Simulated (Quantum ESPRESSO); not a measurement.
# Pt(110), 5 layers against a metal electrode: a series in the charge of the slab, part 2 of 4

Aim: how the results for Pt(110), 5 layers against a metal electrode change with the charge of the slab.

Quantum ESPRESSO 7.5; plane-wave DFT, PBE, GBRV ultrasoft pseudopotentials.

So far. Step 2 (Variable-cell relaxation of the reference):  The last row is no step: it is a fresh SCF in the final cell with a new plane-wave basis, -1 meV from the row before.

### 3. Relaxation with pw.x of the reference

What the set-up leaves free in this member is relaxed.

System of this step: Pt(110), 5 layers. The cell holds 5 atoms: 5 Pt. Its edges and angles: a = 3.966 Å, b = 2.804 Å, c = 20.783 Å, α = 90.0°, β = 90.0°, γ = 90.0°. It derives from Pt. Vacuum lies along c.

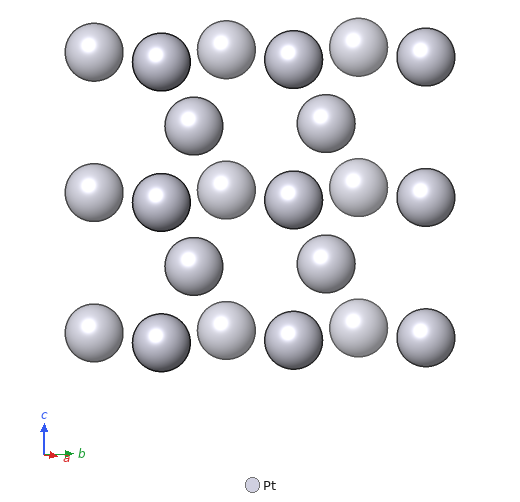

The cell of this step (platinum light grey). 1×2×1 cells are drawn. Some periodic images of atoms are drawn too.

ref.relax.in

```
&control
  prefix = 'ref.relax'
  outdir = './out'
  pseudo_dir = './pseudo'
  nstep = 40
  forc_conv_thr = 0.001
  calculation = 'relax'
/
&system
  ibrav = 0
  nat = 5
  ntyp = 1
  ecutwfc = 40
  ecutrho = 200
  occupations = 'smearing'
  smearing = 'mv'
  degauss = 0.02
/
&electrons
  conv_thr = 1e-08
  mixing_beta = 0.4
  electron_maxstep = 120
  mixing_mode = 'local-TF'
/
&ions
/
ATOMIC_SPECIES
  Pt  195.0840  pt_pbe_v1.4.uspp.F.UPF
CELL_PARAMETERS angstrom
  3.96571750600000 0.00000000000000 0.00000000000000
  0.00000000000000 2.80418574076280 0.00000000000000
  0.00000000000000 0.00000000000000 20.78331091775009
ATOMIC_POSITIONS crystal
  Pt  0.000000000000 0.000000000000 0.365075119558
  Pt  0.500000000000 0.500000000000 0.432537559779
  Pt  0.000000000000 0.000000000000 0.500000000000 0 0 0
  Pt  0.500000000000 0.500000000000 0.567462440221
  Pt  0.000000000000 0.000000000000 0.634924880442
K_POINTS automatic
  8 12 1 0 0 0
```

Run with:

```bash
$ OMP_NUM_THREADS=1 mpirun -n 4 pw.x -nk 4 -in ref.relax.in > ref.relax.out
```

Log:

```text
[banner, memory and clock lines left out]
Program PWSCF v.7.5 starts

          URL

     Message from routine setup:
     using ibrav=0 with symmetry is DISCOURAGED, use correct ibrav instead

     G-vector sticks info

     bravais-lattice index     =            0
     lattice parameter (alat)  =       7.4941  a.u.
     unit-cell volume          =    1559.6957 (a.u.)^3
     number of atoms/cell      =            5
     number of atomic types    =            1
     number of electrons       =        80.00
     number of Kohn-Sham states=           48
     kinetic-energy cutoff     =      40.0000  Ry
     charge density cutoff     =     200.0000  Ry
     scf convergence threshold =      1.0E-08
     mixing beta               =       0.4000
     number of iterations used =            8  local-TF  mixing
     energy convergence thresh.=      1.0E-04
     force convergence thresh. =      1.0E-03
     Exchange-correlation=  SLA  PW   PBX  PBC
                           (   1   4   3   4   0   0   0)
     nstep                     =           40

     celldm(1)=   7.494120  celldm(2)=   0.000000  celldm(3)=   0.000000
     celldm(4)=   0.000000  celldm(5)=   0.000000  celldm(6)=   0.000000

     crystal axes: (cart. coord. in units of alat)
               a(1) = (   1.000000   0.000000   0.000000 )
               a(2) = (   0.000000   0.707107   0.000000 )
               a(3) = (   0.000000   0.000000   5.240744 )

     reciprocal axes: (cart. coord. in units 2 pi/alat)
               b(1) = (  1.000000  0.000000  0.000000 )
               b(2) = (  0.000000  1.414214  0.000000 )
               b(3) = (  0.000000  0.000000  0.190813 )

     PseudoPot. # 1 for Pt read from file:
     ./pseudo/pt_pbe_v1.4.uspp.F.UPF
     Pseudo is Ultrasoft + core correction, Zval = 16.0
     Generated by new atomic code, or converted to UPF format
     Using radial grid of  985 points,  6 beta functions with:
                l(1) =   0
                l(2) =   0
                l(3) =   1
                l(4) =   1
                l(5) =   2
                l(6) =   2
     Q(r) pseudized with  8 coefficients,  rinner =    1.300   1.300   1.300
                                                       1.300   1.300

     atomic species   valence    mass     pseudopotential
     Pt               16.00   195.08400     Pt( 1.00)

      8 Sym. Ops., with inversion, found

   Cartesian axes

     site n.     atom                  positions (alat units)
         1        Pt     tau(   1) = (   0.0000000   0.0000000   1.9132653  )
         2        Pt     tau(   2) = (   0.5000000   0.3535534   2.2668187  )
         3        Pt     tau(   3) = (   0.0000000   0.0000000   2.6203721  )
         4        Pt     tau(   4) = (   0.5000000   0.3535534   2.9739255  )
         5        Pt     tau(   5) = (   0.0000000   0.0000000   3.3274789  )

     number of k points=    35  Marzari-Vanderbilt smearing, width (Ry)=  0.0200
                       cart. coord. in units 2pi/alat
        k(    1) = (   0.0000000   0.0000000   0.0000000), wk =   0.0208333
        k(    2) = (   0.0000000   0.1178511   0.0000000), wk =   0.0416667
        k(    3) = (   0.0000000   0.2357023   0.0000000), wk =   0.0416667
        k(    4) = (   0.0000000   0.3535534   0.0000000), wk =   0.0416667
        k(    5) = (   0.0000000   0.4714045   0.0000000), wk =   0.0416667
        k(    6) = (   0.0000000   0.5892557   0.0000000), wk =   0.0416667
        k(    7) = (   0.0000000  -0.7071068   0.0000000), wk =   0.0208333
        k(    8) = (   0.1250000   0.0000000   0.0000000), wk =   0.0416667
        k(    9) = (   0.1250000   0.1178511   0.0000000), wk =   0.0833333
        k(   10) = (   0.1250000   0.2357023   0.0000000), wk =   0.0833333
        k(   11) = (   0.1250000   0.3535534   0.0000000), wk =   0.0833333
        k(   12) = (   0.1250000   0.4714045   0.0000000), wk =   0.0833333
        k(   13) = (   0.1250000   0.5892557   0.0000000), wk =   0.0833333
        k(   14) = (   0.1250000  -0.7071068   0.0000000), wk =   0.0416667
        k(   15) = (   0.2500000   0.0000000   0.0000000), wk =   0.0416667
        k(   16) = (   0.2500000   0.1178511   0.0000000), wk =   0.0833333
        k(   17) = (   0.2500000   0.2357023   0.0000000), wk =   0.0833333
        k(   18) = (   0.2500000   0.3535534   0.0000000), wk =   0.0833333
        k(   19) = (   0.2500000   0.4714045   0.0000000), wk =   0.0833333
        k(   20) = (   0.2500000   0.5892557   0.0000000), wk =   0.0833333
        k(   21) = (   0.2500000  -0.7071068   0.0000000), wk =   0.0416667
        k(   22) = (   0.3750000   0.0000000   0.0000000), wk =   0.0416667
        k(   23) = (   0.3750000   0.1178511   0.0000000), wk =   0.0833333
        k(   24) = (   0.3750000   0.2357023   0.0000000), wk =   0.0833333
        k(   25) = (   0.3750000   0.3535534   0.0000000), wk =   0.0833333
        k(   26) = (   0.3750000   0.4714045   0.0000000), wk =   0.0833333
        k(   27) = (   0.3750000   0.5892557   0.0000000), wk =   0.0833333
        k(   28) = (   0.3750000  -0.7071068   0.0000000), wk =   0.0416667
        k(   29) = (  -0.5000000   0.0000000   0.0000000), wk =   0.0208333
        k(   30) = (  -0.5000000   0.1178511   0.0000000), wk =   0.0416667
        k(   31) = (  -0.5000000   0.2357023   0.0000000), wk =   0.0416667
        k(   32) = (  -0.5000000   0.3535534   0.0000000), wk =   0.0416667
        k(   33) = (  -0.5000000   0.4714045   0.0000000), wk =   0.0416667
        k(   34) = (  -0.5000000   0.5892557   0.0000000), wk =   0.0416667
        k(   35) = (  -0.5000000  -0.7071068   0.0000000), wk =   0.0208333

     Dense  grid:    74427 G-vectors     FFT dimensions: (  36,  24, 180)

     Smooth grid:    53381 G-vectors     FFT dimensions: (  32,  24, 160)

     Initial potential from superposition of free atoms

     starting charge      77.4999, renormalised to      80.0000

     negative rho (up, down):  9.658E-01 0.000E+00
     Starting wfcs are   60 randomized atomic wfcs

     per-process dynamical memory:    94.0 Mb

     Self-consistent Calculation

     iteration #  1     ecut=    40.00 Ry     beta= 0.40
     Davidson diagonalization with overlap
     ethr =  1.00E-02,  avg # of iterations =  6.4

     negative rho (up, down):  9.228E-01 0.000E+00

     total energy              =   -1053.39478939 Ry
     estimated scf accuracy    <      12.44433409 Ry

     iteration #  2     ecut=    40.00 Ry     beta= 0.40
     Davidson diagonalization with overlap
     ethr =  1.00E-02,  avg # of iterations =  1.0

     negative rho (up, down):  9.025E-01 0.000E+00

[...]
1.7508   2.3147   2.3343   2.5223   2.7611   3.2004   3.4677   3.4746
     3.6845   4.1227   4.3393   6.4187   8.1025   8.7988   9.4513   9.6583

          k = 0.1250 0.3536 0.0000 (  6680 PWs)   bands (ev):

   -49.0432 -48.8874 -48.8400 -48.8124 -48.7748 -48.7589 -48.7082 -48.5714
   -48.5386 -48.3703 -48.3668 -48.2864 -48.2858 -48.1692 -48.1482  -3.6163
    -2.4623  -1.4548  -1.3857  -1.1042  -1.0040  -0.8985  -0.6311  -0.5553
    -0.1231   0.4463   0.7160   0.7207   0.9073   1.0139   1.6503   1.8916
     2.0288   2.1850   2.6157   2.7388   2.9754   3.1150   3.3847   3.5772
     3.9706   4.1050   4.9044   7.1199   9.2374   9.4623  10.0729  10.2990

          k = 0.1250 0.4714 0.0000 (  6663 PWs)   bands (ev):

   -49.0442 -48.9202 -48.8488 -48.8192 -48.8121 -48.7843 -48.7180 -48.5794
   -48.5515 -48.4081 -48.4003 -48.2947 -48.2945 -48.1638 -48.1437  -2.8738
    -2.4005  -1.8206  -1.4810  -1.2111  -1.1574  -0.7206  -0.7088  -0.4543
    -0.3969   0.3510   0.7028   0.8903   1.2707   1.6831   2.0071   2.1161
     2.3856   2.7002   2.9431   3.0234   3.4075   3.4450   3.5266   3.7000
     3.9904   4.0835   5.6167   7.9392   9.1051  10.1434  10.5526  10.6074

          k = 0.1250 0.5893 0.0000 (  6652 PWs)   bands (ev):

   -49.0482 -48.9533 -48.8839 -48.8410 -48.7945 -48.7834 -48.7329 -48.5889
   -48.5665 -48.4301 -48.4175 -48.3015 -48.3015 -48.1600 -48.1405  -2.4997
    -2.3007  -2.0629  -1.6581  -1.4854  -1.4149  -0.7193  -0.6443  -0.6221
    -0.3002   0.2333   0.9666   1.0686   1.4890   1.8597   2.3608   2.4340
     2.9788   3.0119   3.1715   3.4317   3.6666   3.8114   3.8938   4.0673
     4.5141   4.6482   6.5266   7.4380   8.2590   9.2707  10.1146  11.4185

          k = 0.1250-0.7071 0.0000 (  6648 PWs)   bands (ev):

   -49.0505 -48.9658 -48.8989 -48.8494 -48.7819 -48.7803 -48.7440 -48.5932
   -48.5731 -48.4367 -48.4222 -48.3042 -48.3042 -48.1586 -48.1393  -2.5518
    -2.1470  -2.0579  -1.7178  -1.6234  -1.5315  -0.7832  -0.6969  -0.5569
    -0.4035   0.4342   0.8954   1.2420   1.4100   2.2224   2.2820   2.5772
     3.0341   3.0408   3.3701   3.6233   3.8003   3.8615   3.9076   4.1410
     5.7541   5.9575   6.4168   6.4451   7.3495   9.1331   9.6497  12.3765

          k = 0.2500 0.0000 0.0000 (  6683 PWs)   bands (ev):

   -49.0664 -48.8887 -48.8016 -48.7484 -48.7456 -48.6606 -48.6519 -48.5659
   -48.5503 -48.2800 -48.2799 -48.2788 -48.2729 -48.1727 -48.1536  -4.4557
    -3.2446  -2.2323  -1.9641  -1.8366  -1.3915  -0.3330  -0.0752   0.0263
     0.3594   0.5144   0.7209   0.9766   1.0141   1.2598   1.4857   1.8294
     1.8726   2.2359   2.3469   2.5021   2.5188   3.1423   3.5264   3.5698
     3.9411   3.9980   4.1856   4.6394   5.9621   7.0227   8.5184   9.1493

          k = 0.2500 0.1179 0.0000 (  6683 PWs)   bands (ev):

   -49.0636 -48.8867 -48.8018 -48.7645 -48.7418 -48.6755 -48.6674 -48.5656
   -48.5483 -48.2938 -48.2936 -48.2775 -48.2727 -48.1720 -48.1527  -4.2909
    -3.0727  -2.0402  -1.8087  -1.6519  -1.3319  -0.4293  -0.1760  -0.1308
     0.2740   0.5557   0.8090   0.8755   1.0408   1.2998   1.3593   1.6386
     1.7340   2.1329   2.1982   2.4469   2.6639   3.2385   3.4961   3.5950
     3.7589   3.9400   4.2148   5.3249   6.2673   7.2895   8.6868   9.3028

          k = 0.2500 0.2357 0.0000 (  6677 PWs)   bands (ev):

   -49.0562 -48.8850 -48.8039 -48.7958 -48.7486 -48.7141 -48.7003 -48.5659
   -48.5438 -48.3277 -48.3274 -48.2778 -48.2746 -48.1702 -48.1505  -3.8418
    -2.6224  -1.5280  -1.4567  -1.2214  -1.1652  -0.7048  -0.4369  -0.3469
     0.1589   0.4957   0.6188   0.8109   0.9629   1.2942   1.3012   1.5855
     1.6240   1.8485   2.1233   2.3558   2.8245   3.2553   3.3855   3.5874
     3.6938   3.9227   4.8667   6.3581   6.8261   7.9980   9.1523   9.7406

          k = 0.2500 0.3536 0.0000 (  6670 PWs)   bands (ev):

   -49.0472 -48.9000 -48.8268 -48.8130 -48.7819 -48.7594 -48.7146 -48.5674
   -48.5398 -48.3704 -48.3690 -48.2808 -48.2791 -48.1676 -48.1475  -3.2528
    -2.1580  -1.2760  -1.2151  -1.1926  -0.8954  -0.7525  -0.5441  -0.1975
    -0.1147   0.3748   0.5548   0.6334   0.7857   1.2382   1.5722   1.6788
     1.9148   2.0409   2.1175   2.6351   2.7062   3.2381   3.3503   3.6516
     3.9215   3.9698   5.6299   7.3815   7.4332   8.9425   9.8532  10.3447

          k = 0.2500 0.4714 0.0000 (  6653 PWs)   bands (ev):

   -49.0406 -48.9356 -48.8680 -48.8373 -48.7955 -48.7882 -48.7194 -48.5689
   -48.5392 -48.4084 -48.4036 -48.2859 -48.2850 -48.1649 -48.1446  -2.7439
    -2.0664  -1.6393  -1.4257  -1.2498  -0.8695  -0.5207  -0.4541  -0.3107
     0.0230   0.2930   0.4364   0.8897   1.0113   1.7224   1.7729   1.8893
     1.9627   2.5765   2.6681   3.0237   3.2351   3.2689   3.3829   3.6945
     3.9401   4.3386   6.4372   8.1396   8.2883   9.7825  10.0041  10.7438

          k = 0.2500 0.5893 0.0000 (  6652 PWs)   bands (ev):

   -49.0388 -48.9669 -48.9081 -48.8619 -48.8013 -48.7907 -48.7252 -48.5692
   -48.5420 -48.4325 -48.4225 -48.2909 -48.2903 -48.1628 -48.1426  -2.4446
    -2.1779  -1.8982  -1.7252  -1.3392  -1.0616  -0.5726  -0.5249  -0.2674
     0.0691   0.4379   0.5969   1.0788   1.2548   1.8187   2.1098   2.2275
     2.5319   2.6944   3.0338   3.1954   3.3736   3.8297   3.9620   3.9982
     4.2789   5.2684   7.3656   7.6589   8.8301   9.5687   9.7400  10.6490

          k = 0.2500-0.7071 0.0000 (  6638 PWs)   bands (ev):

   -49.0391 -48.9787 -48.9235 -48.8705 -48.8060 -48.7877 -48.7280 -48.5691
   -48.5438 -48.4405 -48.4278 -48.2930 -48.2924 -48.1620 -48.1418  -2.3370
    -2.2354  -1.9893  -1.8644  -1.3553  -1.1958  -0.6573  -0.4304  -0.3012
    -0.0750   0.6491   0.7925   1.0250   1.3169   1.9784   2.0806   2.4521
     2.7558   2.8255   2.9620   3.2146   3.3986   4.0294   4.0821   4.1505
     5.6288   5.9056   7.0236   7.0795   8.7189   9.2706  10.0216  11.1764

          k = 0.3750 0.0000 0.0000 (  6665 PWs)   bands (ev):

   -49.0798 -48.8539 -48.7837 -48.7729 -48.7375 -48.6562 -48.6558 -48.5744
   -48.5694 -48.2845 -48.2843 -48.2787 -48.2745 -48.1665 -48.1495  -3.6812
    -3.0739  -2.3947  -2.0424  -1.8672  -1.1620  -0.2961  -0.1604   0.3517
     0.4016   0.4369   0.5994   0.9332   0.9424   1.0097   1.6102   1.7188
     1.7702   2.1126   2.2978   2.9451   3.2283   3.2606   3.5597   3.5616
     3.7683   3.9840   4.0588   4.1518   5.0018   6.3877   7.2489   9.5383

          k = 0.3750 0.1179 0.0000 (  6675 PWs)   bands (ev):

   -49.0761 -48.8556 -48.7874 -48.7753 -48.7441 -48.6741 -48.6741 -48.5699
   -48.5644 -48.2973 -48.2971 -48.2776 -48.2734 -48.1662 -48.1491  -3.5264
    -2.9017  -2.2071  -1.8665  -1.6700  -1.1177  -0.3435  -0.2274   0.2188
     0.3938   0.4151   0.5053   0.8913   0.9944   0.9966   1.3550   1.7389
     1.8557   1.9760   2.2502   2.6587   2.9453   3.2615   3.4466   3.6345
     3.6764   3.8567   4.0518   4.9404   5.5494   6.7077   7.4889   9.6613

          k = 0.3750 0.2357 0.0000 (  6667 PWs)   bands (ev):

   -49.0660 -48.8676 -48.8036 -48.7836 -48.7569 -48.7190 -48.7102 -48.5632
   -48.5530 -48.3301 -48.3298 -48.2762 -48.2724 -48.1659 -48.1480  -3.1359
    -2.4380  -1.7209  -1.4632  -1.1598  -0.9483  -0.4700  -0.4414  -0.1089
     0.2366   0.3705   0.3752   0.7818   1.0833   1.1634   1.2576   1.4619
     1.7248   1.8465   2.1203   2.2459   2.6269   3.1245   3.3724   3.3964
     3.8544   4.1384   4.7040   5.8395   6.2355   7.5883   8.1341  10.0317

          k = 0.3750 0.3536 0.0000 (  6635 PWs)   bands (ev):

   -49.0518 -48.9012 -48.8378 -48.8040 -48.7737 -48.7702 -48.7260 -48.5588
   -48.5392 -48.3717 -48.3708 -48.2762 -48.2732 -48.1658 -48.1467  -2.7425
    -1.8795  -1.4734  -1.1099  -0.9421  -0.7062  -0.4593  -0.4140  -0.1745
     0.1505   0.2318   0.3848   0.6393   0.8095   1.3373   1.4182   1.4997
     1.6671   1.7894   2.2401   2.3229   2.4687   3.1743   3.2702   3.4581
     3.8085   4.6771   5.4437   6.5855   6.8192   8.7568   9.0528  10.6600

          k = 0.3750 0.4714 0.0000 (  6637 PWs)   bands (ev):

   -49.0376 -48.9454 -48.8881 -48.8462 -48.8006 -48.7818 -48.7238 -48.5561
   -48.5264 -48.4091 -48.4070 -48.2779 -48.2760 -48.1659 -48.1456  -2.5746
    -1.7248  -1.65
[key lines of the parts left out:]
total energy              =   -1053.28393476 Ry
the Fermi energy is     3.8585 ev
convergence has been achieved in  11 iterations
```

The job ended after 5 min (4 MPI ranks of Intel Xeon Platinum 8559C (Emerald Rapids), shared host; peak memory 0.76 GiB).

Relaxation path:

```
step  energy less that of the first step (eV)  largest force (eV/Å)
   1                                   0.0000                0.9983
   2                                  -0.0707                0.8316
   3                                  -0.1313                0.6954
   4                                  -0.1924                0.4813
   5                                  -0.2314                0.1227
   6                                  -0.2326                0.0736
   7                                  -0.2330                0.0704
   8                                  -0.2334                0.0587
   9                                  -0.2338                0.0393
  10                                  -0.2341                0.0083
```

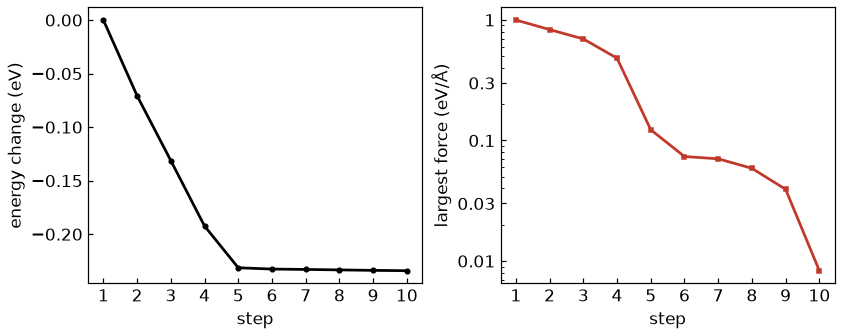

Energy and largest force along the relaxation.

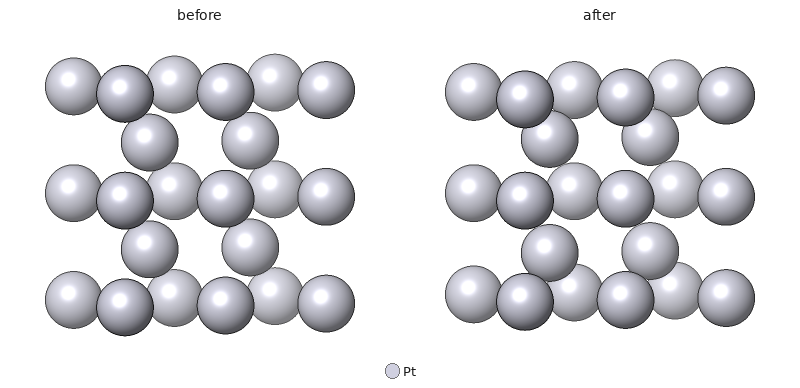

Before and after, at one scale.

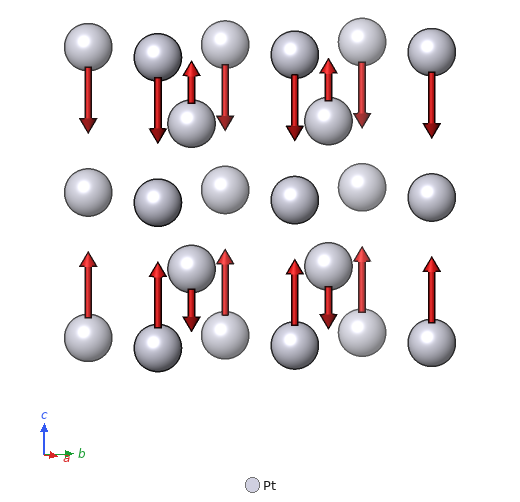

Displacements in the relaxation, exaggerated; the longest in the cell stands for 0.15 Å. 1×2×1 cells are drawn. Some periodic images of atoms are drawn too.

The atoms that moved most (Å):

```
atom     dx     dy      dz  length
 Pt1  0.000  0.000   0.146   0.146
 Pt5  0.000  0.000  -0.146   0.146
 Pt2  0.000  0.000  -0.095   0.095
 Pt4  0.000  0.000   0.095   0.095
```

The relaxation lowers the energy by 47 meV an atom. On the free atoms the largest force ends at 0.008 eV/Å.

Read from the output:

| Quantity | Value |
| --- | --- |
| free energy | -14330.6592 eV |
| Fermi energy | 3.871 eV |

[end of part 2 of 4]

[Logs are printed without paths, hosts, clocks, repeated set-up lines and the standing remarks that a program may print on its own settings, such as how far it seeks lower states.]

[Hosts, paths, dates, database ids (printed as entryN), source tags and the programs' standing remarks are cut or masked in the printed files.]

[Maps of the electrostatic potential energy from the unnamed code leave out the sawtooth potential of an applied field or a dipole correction, so their vacuum need not be flat; planar profiles and work functions include it.]
